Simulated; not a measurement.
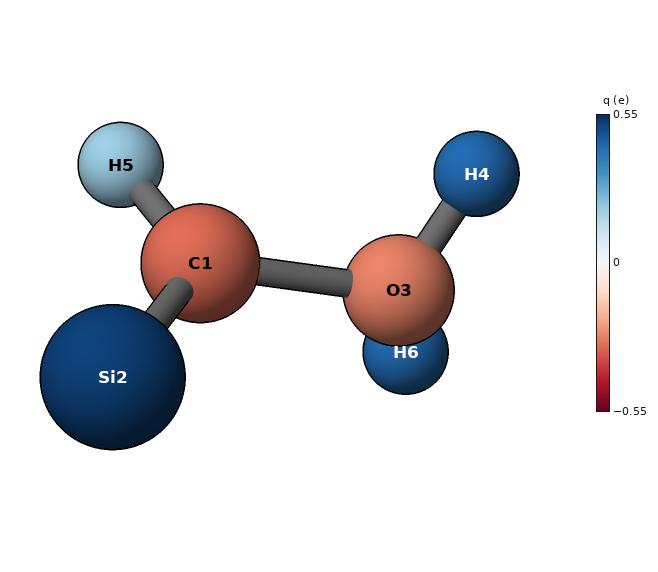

Atoms are coloured by their Mulliken charges. Charge +1, singlet. The geometry was computed by an optimisation with PBE0-D4/def2-TZVP. No frequency run is at hand to confirm it as a minimum. Properties computed with RKS PBE0-D4/def2-TZVP.

Which atom carries the highest charge (most positive or least negative)?

Si2 (0.51 e).

And the lowest?

C1 (−0.31 e).

Give the Mulliken charges atom by atom.

```
atom  value (e)
  C1      −0.31
 Si2       0.51
  O3      −0.28
  H4       0.43
  H5       0.21
  H6       0.43
```

Mulliken values depend strongly on the basis set and can even reverse the polarity of a bond.

Time and hardware: the PBE0-D4/def2-TZVP run behind this (6 atoms in its input) took 12 s (wall time) on 2 threads of Arm Neoverse V2. The host was shared, so the time is rough. The program was a development build.
